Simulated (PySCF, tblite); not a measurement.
**C₃H₆GeO₃: geometry, infrared bands and NMR shifts**

What infrared bands and NMR shifts should C₃H₆GeO₃ (`C=C([O][GeH3])C(=O)O`) show?

Programs: tblite 0.8.0 and PySCF 2.14.0, with density-fitted response routines of our own. Each step states its level of theory. These are calculated values for one molecule in the gas phase, unless marked as measured. Atoms are numbered from 0 throughout.

**1. The starting structure**

13 atoms, charge 0, multiplicity 1; geometry from: force field or distance geometry start.

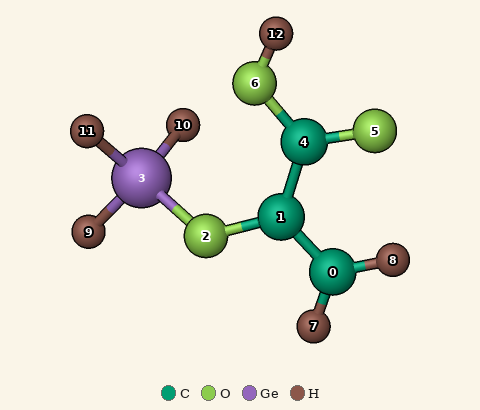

As it starts; carbon teal, oxygen green, germanium purple, hydrogen brown, atoms numbered.

**2. Optimising the geometry with GFN2-xTB**

What the job is given:

```
{"job": {"kind": "relax", "xc": "GFN2-xTB", "basis": "xTB"}, "charge": 0, "multiplicity": 1}
C     -1.356300    -1.596200    -0.487000
C     -0.712700    -0.429500    -0.305600
O      0.407200    -0.246600    -1.109000
Ge     2.010800     0.278800    -0.535800
C     -1.146400     0.534600     0.710200
O     -2.180000     0.253000     1.392700
O     -0.529200     1.735800     0.948700
H     -1.000400    -2.289400    -1.239100
H     -2.236100    -1.801800     0.127100
H      3.102500    -0.432200    -1.401500
H      2.294600    -0.136000     0.947700
H      2.250400     1.791000    -0.737100
H     -0.908800     2.339000     1.670900
```

Command:

```
OMP_NUM_THREADS=1 python probes_run.py task.json out
```

One launch serves the whole session: the jobs run in the order shown.

What it wrote:

```text
step      E/eV     max force
  0    -641.71344    4.658
  1    -641.90032    4.393
  2    -642.05170    0.920
  3    -642.12528    0.795
  4    -642.25817    0.674
  5    -642.27656    0.368
  6    -642.31406    0.564
  7    -642.32571    0.440
  8    -642.34057    0.316
  9    -642.34965    0.291
 10    -642.35852    0.257
 11    -642.36673    0.315
 12    -642.37769    0.411
 13    -642.38975    0.369
 14    -642.40036    0.342
 15    -642.40747    0.222
 16    -642.41318    0.182
 17    -642.42002    0.241
 18    -642.42777    0.322
 19    -642.43667    0.380
 20    -642.44651    0.349
 21    -642.45575    0.237
 22    -642.46264    0.221
 23    -642.46776    0.218
 24    -642.47287    0.179
 25    -642.47821    0.209
 26    -642.48280    0.191
 27    -642.48622    0.142
 28    -642.48924    0.134
 29    -642.49265    0.167
 30    -642.49633    0.172
 31    -642.49944    0.137
 32    -642.50168    0.144
 33    -642.50350    0.142
 34    -642.50522    0.110
 35    -642.50667    0.115
 36    -642.50789    0.110
 37    -642.50909    0.113
 38    -642.51076    0.118
 39    -642.51267    0.163
 40    -642.51466    0.185
 41    -642.51637    0.150
 42    -642.51786    0.114
 43    -642.51933    0.105
 44    -642.52084    0.141
 45    -642.52236    0.155
 46    -642.52390    0.124
 47    -642.52536    0.102
 48    -642.52665    0.107
 49    -642.52783    0.101
 50    -642.52909    0.130
 51    -642.53051    0.121
 52    -642.53191    0.097
 53    -642.53307    0.107
 54    -642.53413    0.093
 55    -642.53521    0.102
 56    -642.53627    0.106
 57    -642.53725    0.073
 58    -642.53821    0.078
 59    -642.53900    0.092
 60    -642.54020    0.123
 61    -642.54119    0.110
 62    -642.54176    0.056
 63    -642.54200    0.043
 64    -642.54220    0.034
 65    -642.54241    0.052
 66    -642.54264    0.055
 67    -642.54285    0.049
 68    -642.54301    0.035
 69    -642.54310    0.028
 70    -642.54317    0.026
 71    -642.54323    0.022
 72    -642.54328    0.017
 73    -642.54333    0.014
 74    -642.54336    0.014
 75    -642.54339    0.014
 76    -642.54344    0.016
 77    -642.54349    0.019
 78    -642.54354    0.019
 79    -642.54359    0.018
 80    -642.54365    0.020
 81    -642.54372    0.023
 82    -642.54377    0.021
 83    -642.54380    0.012
 84    -642.54381    0.007
```

The steps of the relaxation: (not every step is listed)

```
step  energy from step 0 (eV)  largest force (eV/Å)
   0                   0.0000                4.6575
   1                  -0.1869                4.3925
   2                  -0.3383                0.9197
   3                  -0.4118                0.7952
   4                  -0.5447                0.6738
   5                  -0.5631                0.3679
   6                  -0.6006                0.5635
   7                  -0.6123                0.4404
   8                  -0.6271                0.3165
  15                  -0.6940                0.2219
  22                  -0.7492                0.2212
  29                  -0.7792                0.1671
  36                  -0.7944                0.1098
  43                  -0.8059                0.1045
  50                  -0.8157                0.1305
  57                  -0.8238                0.0726
  64                  -0.8288                0.0341
  71                  -0.8298                0.0221
  78                  -0.8301                0.0189
  79                  -0.8302                0.0177
  80                  -0.8302                0.0200
  81                  -0.8303                0.0226
  82                  -0.8303                0.0206
  83                  -0.8304                0.0116
  84                  -0.8304                0.0073
```

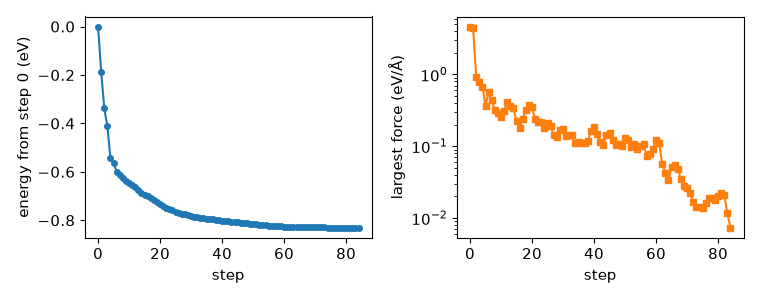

Energy and force, step by step.

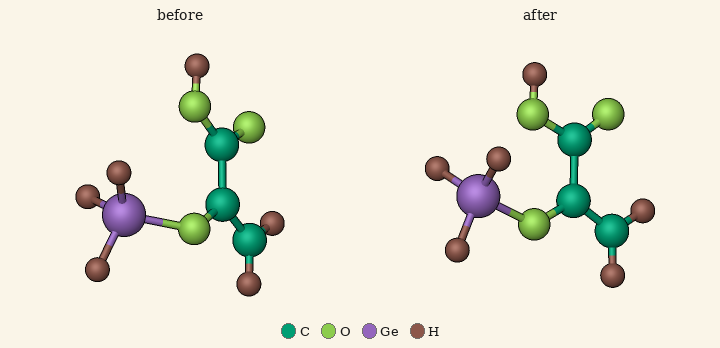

The geometry before (left) and after (right).

Distances of close pairs at the start and the end, largest changes first:

| bond | before (Å) | after (Å) | change (Å) |
| --- | --- | --- | --- |
| Ge3–H9 | 1.564 | 1.495 | -0.069 |
| Ge3–H10 | 1.566 | 1.498 | -0.068 |
| C4–O5 | 1.270 | 1.203 | -0.067 |
| C1–O2 | 1.390 | 1.342 | -0.048 |
| Ge3–H11 | 1.544 | 1.498 | -0.046 |
| O6–H12 | 1.015 | 0.969 | -0.046 |
| C4–O6 | 1.371 | 1.348 | -0.023 |
| C0–H8 | 1.092 | 1.074 | -0.019 |

The end geometry stands in the next job.

**3. Vibrational analysis with GFN2-xTB**

What the job is given:

```
{"job": {"kind": "ir", "xc": "GFN2-xTB", "basis": "xTB"}, "charge": 0, "multiplicity": 1}
C     -1.503517    -1.585833    -0.573451
C     -0.634153    -0.633147    -0.225612
O      0.621534    -0.616548    -0.698815
Ge     1.984671     0.478934    -0.417984
C     -1.080034     0.424476     0.711300
O     -2.183935     0.524188     1.179173
O     -0.100757     1.301688     1.010324
H     -1.224497    -2.375741    -1.246148
H     -2.500715    -1.568851    -0.175992
H      2.946182    -0.223934    -1.322224
H      2.422174     0.436033     1.014426
H      1.674543     1.863813    -0.898850
H     -0.425885     1.975408     1.626126
```

What it wrote:

```text
mode    cm-1     km/mol
  1      56.1      1.24
  2      81.1      7.53
  3     161.4     11.45
  4     266.8      0.06
  5     269.5      3.62
  6     293.5     23.00
  7     363.6      0.26
  8     456.9     18.80
  9     527.0      1.68
 10     569.9     94.00
 11     597.1     91.77
 12     609.0    159.17
 13     643.4     75.58
 14     678.1      6.14
 15     752.1     14.01
 16     759.7    241.37
 17     800.5    104.27
 18     818.2     99.15
 19     836.2    173.88
 20     870.2     63.15
 21     979.1     38.10
 22    1092.4    282.77
 23    1160.9     83.00
 24    1310.9    366.36
 25    1355.6     35.86
 26    1643.4    159.19
 27    1770.5    337.62
 28    1950.0     74.99
 29    2021.2    523.35
 30    2057.3    429.04
 31    3131.3      1.49
 32    3176.5      5.75
 33    3452.3     50.68
```

Which atoms move in the most intense modes:

| cm⁻¹ | km/mol | atoms |
| --- | --- | --- |
| 760 | 241.4 | H10 28 %, H11 28 %, H9 28 % |
| 836 | 173.9 | H9 52 %, H11 25 %, H10 21 % |
| 1092 | 282.8 | O6 37 %, H12 27 %, C4 23 % |
| 1311 | 366.4 | C1 48 %, C4 22 %, O2 11 % |
| 1643 | 159.2 | C1 54 %, C0 39 % |
| 1770 | 337.6 | C4 62 %, O5 35 % |
| 2021 | 523.4 | H10 49 %, H11 49 % |
| 2057 | 429.0 | H9 86 % |

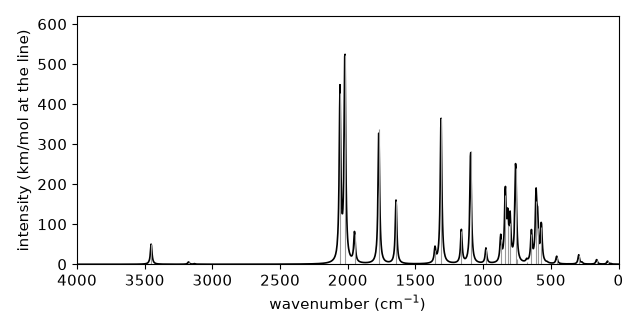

The infrared spectrum from these modes, unscaled. Lines are broadened to a width of 14 cm⁻¹ (Lorentzian).

**4. NMR shieldings: PBE0/pcSseg-1**

Settings changed since step 3:

```diff
@@ -1,2 +1,2 @@
-{"job": {"kind": "ir", "xc": "GFN2-xTB", "basis": "xTB"}, "charge": 0, "multiplicity": 1}
+{"job": {"kind": "nmr", "xc": "PBE0", "basis": "pcSseg-1"}, "charge": 0, "multiplicity": 1}
 C     -1.503517    -1.585833    -0.573451
```

Method: GIAO PBE0/pcSseg-1 NMR shielding, non-relativistic, gas phase.

What it wrote:

```text
coarse grid: 53328 points
cycle   1  E = -2419.4539652027  dE =  6.151e-01  |g| = 1.378e+00  |ddm| = 3.456e+00
cycle   2  E = -2418.9487191211  dE =  5.052e-01  |g| = 2.139e+00  |ddm| = 2.393e+00
cycle   3  E = -2419.6749415893  dE = -7.262e-01  |g| = 4.288e-01  |ddm| = 1.824e+00
cycle   4  E = -2419.7045441112  dE = -2.960e-02  |g| = 1.262e-01  |ddm| = 3.373e-01
cycle   5  E = -2419.7068047954  dE = -2.261e-03  |g| = 4.579e-02  |ddm| = 9.570e-02
cycle   6  E = -2419.7071405526  dE = -3.358e-04  |g| = 9.851e-03  |ddm| = 3.658e-02
cycle   7  E = -2419.7071545443  dE = -1.399e-05  |g| = 4.477e-03  |ddm| = 1.052e-02
cycle   8  E = -2419.7071587659  dE = -4.222e-06  |g| = 9.114e-04  |ddm| = 3.691e-03
final grid: 112520 points
cycle   9  E = -2419.7071524672  dE =  2.678e-07  |g| = 1.552e-03  |ddm| = 2.537e-03
cycle  10  E = -2419.7071509941  dE =  1.473e-06  |g| = 3.048e-03  |ddm| = 3.339e-03
cycle  11  E = -2419.7071529702  dE = -1.976e-06  |g| = 2.615e-04  |ddm| = 2.312e-03
cycle  12  E = -2419.7071529812  dE = -1.102e-08  |g| = 4.172e-05  |ddm| = 1.779e-04
cycle  13  E = -2419.7071529816  dE = -3.474e-10  |g| = 1.231e-05  |ddm| = 4.206e-05
converged SCF energy = -2419.7071529816

GIAO shielding tensors (ppm)
atom      isotropic    diamagn.    paramagn.     s11        s22        s33       span
  0 C       73.111     253.736    -180.625    -33.571     87.818    165.085    198.656
  1 C       32.555     251.161    -218.606    -69.206     68.380     98.491    167.697
  2 O      253.638     403.942    -150.304    158.743    275.275    326.897    168.154
  3 Ge    1405.460    2755.206   -1349.746   1303.805   1308.559   1604.016    300.212
  4 C       19.384     248.276    -228.892    -80.830     68.367     70.614    151.443
  5 O      -81.995     401.156    -483.151   -292.145   -225.112    271.273    563.417
  6 O      134.145     396.079    -261.934     -0.779    165.955    237.259    238.038
  7 H       26.235      29.925      -3.690     23.329     24.646     30.730      7.401
  8 H       25.548      30.032      -4.484     23.457     23.669     29.518      6.061
  9 H       26.877      28.616      -1.739     19.502     22.857     38.272     18.769
 10 H       26.410      28.780      -2.370     19.947     22.697     36.584     16.638
 11 H       26.415      28.787      -2.372     19.942     22.734     36.570     16.627
 12 H       25.630      31.513      -5.883     21.336     22.301     33.253     11.917
```

It took 32 s on 1 thread of Arm Neoverse V2, shared host; peak memory 0.73 GiB.

The references, computed at this level on geometries of the same kind, shield at (ppm): ¹H TMS 31.72, ¹³C TMS 186.9, ¹⁷O H2O 336.1, ⁷³Ge GeMe4 1331. Their shielding less the atom's gives the shift. The references are single molecules in the gas phase, so shifts against H2O, NH3, PH3, H3PO4 or CFCl3 are not on the usual liquid scales and can be off by tens of ppm. Atoms listed in one row are averaged.

```
       atoms                               environment  σ (ppm)  δ (ppm)
          C4                    carboxylic acid carbon     19.4    167.5
          C1              alkene carbon bearing oxygen     32.6    154.4
          C0                β carbon of a C=C–C=O unit     73.1    113.8
          H8  hydrogen on a β carbon of a C=C–C=O unit    25.55     6.17
         H12       hydrogen on an acid hydroxyl oxygen    25.63     6.09
          H7  hydrogen on a β carbon of a C=C–C=O unit    26.24     5.48
H9, H10, H11       hydrogen on a germanium bonded to O    26.57     5.15
          O5                           carbonyl oxygen    -82.0    418.1
          O6                      acid hydroxyl oxygen    134.1    201.9
          O2                    oxygen bonded to C, Ge    253.6     82.4
         Ge3                germanium bonded to O, 3 H     1405      -75
```

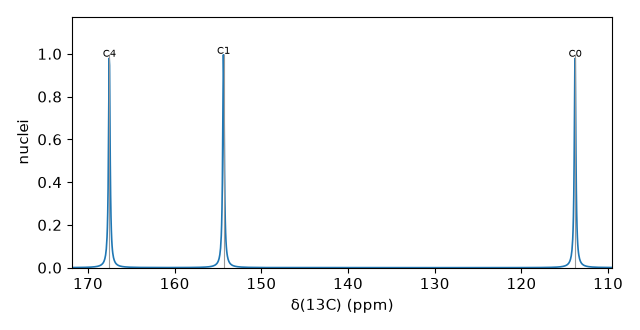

¹³C lines at the computed shifts, without couplings. Lines are broadened to a width of 0.21 ppm (Lorentzian).

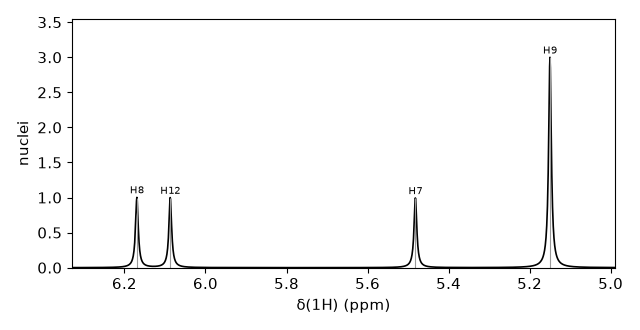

¹H lines at the computed shifts, without couplings. Lines are broadened to a width of 0.01 ppm (Lorentzian).

The run also stored atomic charges by several schemes (e):

| atoms | Mulliken | IAO | Hirshfeld | ESP fit |
| --- | --- | --- | --- | --- |
| C0 | -0.10 | -0.33 | -0.11 | -0.59 |
| C1 | 0.08 | 0.15 | 0.05 | 0.23 |
| O2 | -0.69 | -0.56 | -0.21 | -0.37 |
| Ge3 | 0.57 | 0.75 | 0.38 | 0.47 |
| C4 | 0.49 | 0.50 | 0.20 | 0.66 |
| O5 | -0.39 | -0.46 | -0.26 | -0.53 |
| O6 | -0.40 | -0.47 | -0.14 | -0.56 |

Hirshfeld charges:

C0 -0.11; C1 0.05; O2 -0.21; Ge3 0.38; C4 0.20; O5 -0.26; O6 -0.14; H7 0.06; H8 0.05; H9 -0.07; H10 -0.07; H11 -0.07; H12 0.20

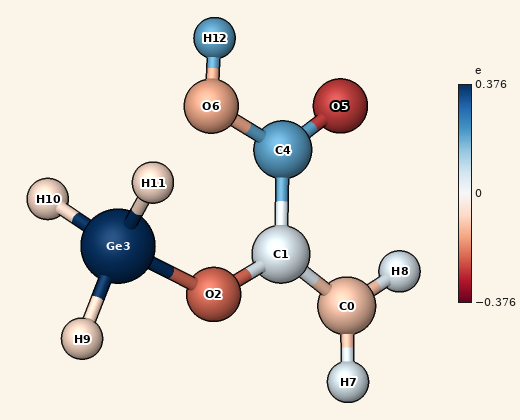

Hirshfeld charges, as colours on the atoms.

Mayer bond orders: C0–C1 1.85, C1–O2 1.02, O2–Ge3 0.72, C1–C4 0.95, C4–O5 1.97, C4–O6 1.08.

The fields below are evaluated on a grid from the run's orbitals.

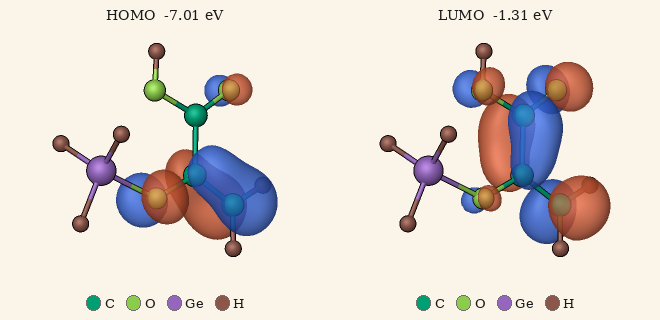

PBE0/pcSseg-1 orbitals near the gap, drawn at the value that encloses 70 % of each; the two colours are the two signs.

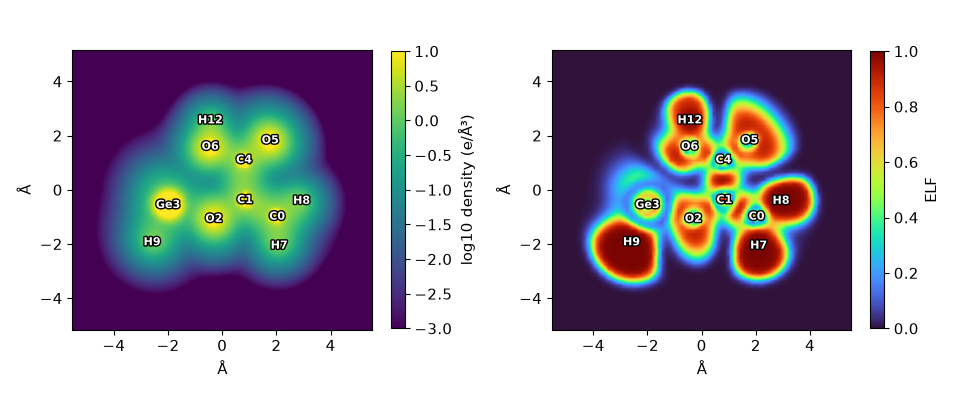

Density (left) and ELF (right) in a plane through or near 11 of the atoms.

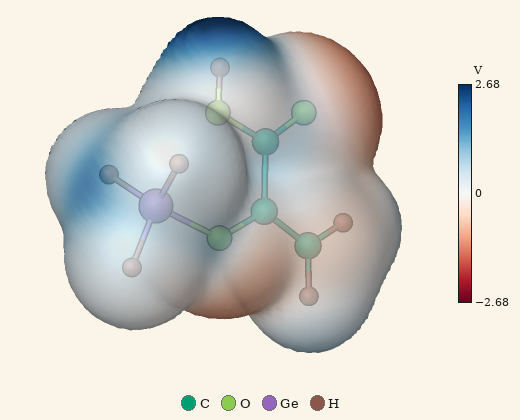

The potential that a unit positive charge feels on the 0.002 e/bohr³ surface, from -1.45 V near O5 to 2.68 V near H12.

**5. Summary of results**

| quantity | value |
| --- | --- |
| strongest single infrared mode (GFN2-xTB) | 2021 cm⁻¹, 523 km/mol |
| zero-point energy (GFN2-xTB) | 50.8 kcal/mol |
| ¹³C shifts against TMS (PBE0/pcSseg-1) | 167.5, 154.4, 113.8 ppm |
| ¹H shifts against TMS (PBE0/pcSseg-1, means over atoms taken as alike) | 6.17, 6.09, 5.48, 5.15 ppm |
| ¹⁷O shifts against H2O (PBE0/pcSseg-1) | 418.1, 201.9, 82.4 ppm |
| ⁷³Ge shifts against GeMe4 (PBE0/pcSseg-1) | -75 ppm |
| surface potential, least and greatest | -1.45 V and 2.68 V |

In words: Over 84 steps the energy fell by 0.830 eV; of the close pairs, Ge3–H9 changed most, 1.564 to 1.495 Å. No mode is imaginary among the 33: a minimum at this level. The strongest single mode, at 2021 cm⁻¹, moves mainly H10 and H11. GFN2-xTB is a fitted tight-binding method: band positions and strengths are rough. Its intensities can rank the bands wrongly. C4 (carboxylic acid carbon) lies farthest downfield among carbon, at 167.5 ppm; it is a carbonyl in resonance with an O or N lone pair, the region of acids, esters and amides. At PBE0/pcSseg-1: The widest tensor belongs to O5: span 563 ppm, with a paramagnetic part of -483 ppm. At PBE0/pcSseg-1, counted by nearest atom on the grid, the HOMO lies on C0 34 %; O2 27 %, the LUMO on C0, C4 about 24 % each; O5 17 %. Spin-orbit coupling is left out, which matters for shieldings and couplings at and beside the heavy atoms.
